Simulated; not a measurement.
Phonon calculation of Cd4Se3S

System: Cd4Se3S (I-42m, 8 atoms in the cell).
Method: DFT PBE, scalar-relativistic, plane waves, PAW.

The structure was made by a generator, so it may or may not be a known phase. The run did not end well.

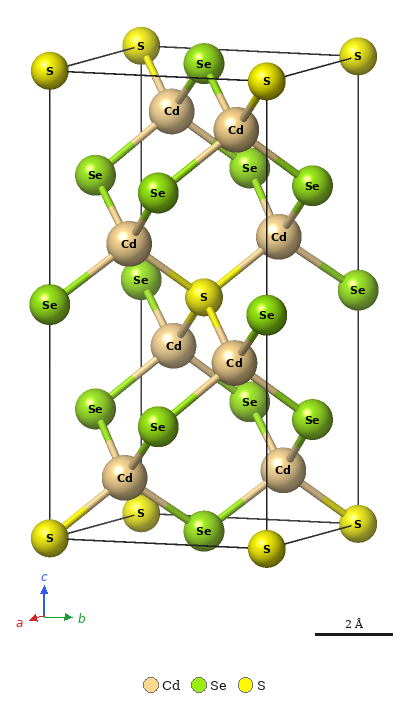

Figure 1. The structure (ball-and-stick view of the cell 2 times as large as that of the calculation, set on its symmetry axes, seen slightly off an axis). An atom can appear more than once, as a periodic image.

What the run reported:

- outcome: stopped at the time limit
- space group (tolerance 0.01 Å): I-42m (121)
- hardware: 4 threads of Arm Neoverse V2, 24 GiB of memory available, shared host
- wall time: 41 min (CPU time 2.7 h)
- peak memory: 7.5 GiB

Diagnosis:

The run was cut off by its time limit, so the output is incomplete.

Input:
```yaml
crystal:
  lattice:
    - [-3.0642918, 3.0642918, 6.1252556]
    - [3.0642918, -3.0642918, 6.1252556]
    - [3.0642918, 3.0642918, -6.1252556]
  atoms:
    - { symbol: Cd, position: [0.120613, 0.120613, 0.485221] }
    - { symbol: Cd, position: [0.879387, 0.364608, 0.0] }
    - { symbol: Cd, position: [0.635392, 0.635392, 0.514779] }
    - { symbol: Cd, position: [0.364608, 0.879387, 0.0] }
    - { symbol: Se, position: [0.5, 0.5, 0.0] }
    - { symbol: Se, position: [0.25, 0.75, 0.5] }
    - { symbol: Se, position: [0.75, 0.25, 0.5] }
    - { symbol: S, position: [0.0, 0.0, 0.0] }
basis:
  ecutwfc: 420
kpoints:
  mp_grid: { grid: [6, 6, 6] }
hamiltonian:
  xc: pbe
scf:
  occupations: { method: fixed }
output:
  eigenvalues: true
phonons:
  method: dfpt
  dielectric: true
  rigid_motions: translations
  eigenvectors: true
  qmesh: [2, 2, 2]
  temperatures: { t_max: 1000, t_step: 100 }
  qpath:
    path:
      - [[0.0, 0.0, 0.0], [0.0, 0.0, 0.5], [0.25, 0.25, 0.25], [0.0, 0.5, 0.0], [0.0, 0.0, 0.0], [0.5, 0.5, -0.5], [0.31256793, 0.68743207, -0.31256793]]
      - [[-0.31256793, 0.31256793, 0.31256793], [0.0, 0.0, 0.0]]
      - [[0.0, 0.0, 0.5], [-0.12513587, 0.12513587, 0.5]]
      - [[0.5, 0.5, -0.12513587], [0.5, 0.5, -0.5]]
    npoints: 8
```

Run as:
```bash
dft run input.yaml --threads 4 --pin off --max-ram 8192MiB --backend cpu --events-out ev --progress --plain --runs-dir out
```

Log:
```
Warning: phonons: the dynamical matrix that this run interpolates holds no multipole term above the dipole-dipole one, and a site of this crystal is no centre of inversion, so its interpolated transverse optical and acoustic branches and sound speeds can stay off near Gamma, and the density of states and the thermodynamics with them. What a run solves at a wave vector of phonons.qpoints, Gamma apart, where the deck admits one, is free of this, and under fd what a larger phonons.supercell samples
Engine: dft, aarch64-unknown-linux-gnu
Pseudopotentials: kind: paw
Pseudopotential: Cd, paw, valence charge 20, recommended cutoff 420 eV (normal), Cd.paw
Pseudopotential: Se, paw, valence charge 16, recommended cutoff 420 eV (normal), Se.paw
Pseudopotential: S, paw, valence charge 6, recommended cutoff 420 eV (normal), S.paw
Functional definition: PBE
  parameter kappa = 0.804
  parameter beta = 0.06672455060314922
  exchange = pbe_x(kappa = kappa, mu = beta*pi^2/3)
  correlation = pbe_c(beta = beta)
Crystal: 8 atoms, lattice volume = 230.062 Å³
Basis set: ecut = 420 eV, 4493 PW (Γ), exchange–correlation on 108×108×108 points (8 copies of the dense FFT grid, shifted against one another)
Bands: 81, of which v1, the nominal top of the filled ones, is band 67 counted from 1 (66 counted from 0)
Symmetry: 8 space group operations
k-points: 112 of 216 (irreducible under 1 space group operation, time reversal used)
Non-local potential: Cd, projectors of the file, l = 0: 3, l = 1: 2, l = 2: 2, l = 3: 1
Non-local potential: Se, projectors of the file, l = 0: 2, l = 1: 2, l = 2: 3, l = 3: 1
Non-local potential: S, projectors of the file, l = 0: 2, l = 1: 2, l = 2: 2
PAW form: soft (Blöchl's): semilocal exchange-correlation on the pseudo side does not see the compensation charge
PAW one-centre angular grid: Cd, 590 points (default); XC on 64 Gauss nodes
PAW one-centre angular grid: Se, 590 points (default); XC on 64 Gauss nodes
PAW one-centre angular grid: S, 110 points (default); XC on 64 Gauss nodes
Initial density: superposition of atomic densities (neutral atoms: chi_scale 0, normalization atom), corrected by the library's trained network
Initial wavefunctions: pseudopotential atomic-orbital guess
Functional: x = pbe(κ = 0.804, μ = 0.2195149727645171), c = pbe(β = 0.06672455060314922)
SCF iter   1: F=—  HF=-50332.193386 eV  |F-HF|=—  |Δ(HF+E_count)|=         —  Δρ=1.01e-3  dr2=4.95e-3  ethr=1.77e-3  ⟨swp⟩=5.0  Hψ=27050  notcnv=0  defer=1304
preconditioner: auto → Resta (q_TF=auto, 2.493 Å⁻¹)  ε∞=4.2  [insulator: Δε(μ)=0.597 eV  Ē_g=11.633 eV  n_scr=60 (ndim 8)  ℏωp=20.8 eV  f_vac=0.202  ε∞_Penn≈4.2]
SCF iter   2: F=—  HF=-50332.194931 eV  |F-HF|=—  |Δ(HF+E_count)|=   1.55e-3  Δρ=4.95e-4  dr2=1.07e-3  ethr=3.70e-6  ⟨swp⟩=2.0  Hψ=14785  notcnv=0  defer=1343
SCF iter   3: F=—  HF=-50332.195016 eV  |F-HF|=—  |Δ(HF+E_count)|=   8.48e-5  Δρ=1.82e-4  dr2=9.86e-5  ethr=7.96e-7  ⟨swp⟩=2.0  Hψ=14049  notcnv=0  defer=1344
SCF iter   4: F=—  HF=-50332.195086 eV  |F-HF|=—  |Δ(HF+E_count)|=   7.07e-5  Δρ=9.28e-5  dr2=2.60e-5  ethr=7.36e-8  ⟨swp⟩=2.0  Hψ=12323  notcnv=0  defer=968
SCF iter   5: F=—  HF=-50332.195141 eV  |F-HF|=—  |Δ(HF+E_count)|=   5.52e-5  Δρ=2.94e-5  dr2=2.40e-6  ethr=1.94e-8  ⟨swp⟩=2.0  Hψ=12220  notcnv=0  defer=946
SCF iter   6: F=—  HF=-50332.195123 eV  |F-HF|=—  |Δ(HF+E_count)|=   1.84e-5  Δρ=1.20e-5  dr2=2.56e-7  ethr=1.79e-9  ⟨swp⟩=2.2  Hψ=12376  notcnv=0  defer=896
SCF iter   7: F=—  HF=-50332.195123 eV  |F-HF|=—  |Δ(HF+E_count)|=   4.17e-7  Δρ=5.05e-6  dr2=5.79e-8  ethr=1.91e-10  ⟨swp⟩=2.0  Hψ=15185  notcnv=0  defer=896
SCF iter   8: F=—  HF=-50332.195124 eV  |F-HF|=—  |Δ(HF+E_count)|=   4.37e-8  Δρ=8.26e-7  dr2=1.99e-9  ethr=4.32e-11  ⟨swp⟩=2.0  Hψ=13901  notcnv=0  defer=896
SCF iter   9: F=—  HF=-50332.195124 eV  |F-HF|=—  |Δ(HF+E_count)|=   4.29e-9  Δρ=2.70e-7  dr2=3.13e-10  ethr=1.49e-12  ⟨swp⟩=2.0  Hψ=13474  notcnv=0  defer=896
SCF iter  10: F=-50332.195124 eV  HF=-50332.195124 eV  |F-HF|=5.09e-11  |Δ(HF+E_count)|=  3.71e-10  Δρ=1.08e-7  dr2=5.21e-11  ethr=1.00e-12  ⟨swp⟩=12.5  Hψ=54383  notcnv=0
SCF 1 converged in 10 iterations: F = -50332.195124 eV  dr2 = 5.21e-11
  greatest PAW one-centre occupation: 1.000 electrons in one spin orbital (limit 2), on the Cd atom at site 3 (counted from 0), in its partial waves of l = 0
NSCF: frozen V_eff on 4 k-points
DFPT response loops at Γ: preconditioner auto → none (the input reference at scf.mixing.eps_inf says where Resta's filter doesn't serve); β = 0.50; Broyden in place of MSR1
the response loops of the zone centre start from zero, take more passes and end by a threshold: the memory limit or budget leaves too little room for the subspace of the ground state's own states beside the solves, or none could be made (phonons.method)
── the response to a field inside a basis, on 10×10×12 k-points: an SCF that follows is theirs, and a resumed run solves both again ──
Bands: 68, of which v1, the nominal top of the filled ones, is band 67 counted from 1 (66 counted from 0)
k-points: 330 of 1200 (irreducible under 2 space group operations, time reversal used)
Initial density: handed on by an earlier stage of this run
Initial wavefunctions: pseudopotential atomic-orbital guess (no wavefunctions were taken with the density)
Eigensolver: Dense (330 Hₖ)
SCF iter   1: F=—  HF=-50331.923281 eV  |F-HF|=—  |Δ(HF+E_count)|=         —  Δρ=4.37e-4  dr2=1.52e-4  ethr=1.00e-1
preconditioner: auto → Resta (q_TF=auto, 2.493 Å⁻¹)  ε∞=6.7  [insulator: Δε(μ)=0.759 eV  Ē_g=8.730 eV  n_scr=60 (ndim 8)  ℏωp=20.8 eV  f_vac=0.200  ε∞_Penn≈6.7]
SCF iter   2: F=—  HF=-50331.923345 eV  |F-HF|=—  |Δ(HF+E_count)|=   6.38e-5  Δρ=2.20e-4  dr2=4.29e-5  ethr=1.13e-7
SCF iter   3: F=—  HF=-50331.923388 eV  |F-HF|=—  |Δ(HF+E_count)|=   4.31e-5  Δρ=6.26e-5  dr2=6.41e-6  ethr=3.20e-8
SCF iter   4: F=—  HF=-50331.923391 eV  |F-HF|=—  |Δ(HF+E_count)|=   3.32e-6  Δρ=1.10e-5  dr2=5.26e-7  ethr=4.78e-9
SCF iter   5: F=-50331.923392 eV  HF=-50331.923392 eV  |F-HF|=1.17e-7  |Δ(HF+E_count)|=   3.07e-7  Δρ=4.91e-6  dr2=9.74e-8  ethr=3.92e-10
SCF 1 converged in 5 iterations: F = -50331.923392 eV  dr2 = 9.74e-8
DFPT response loops at Γ: mixed as the last ones told, above
```
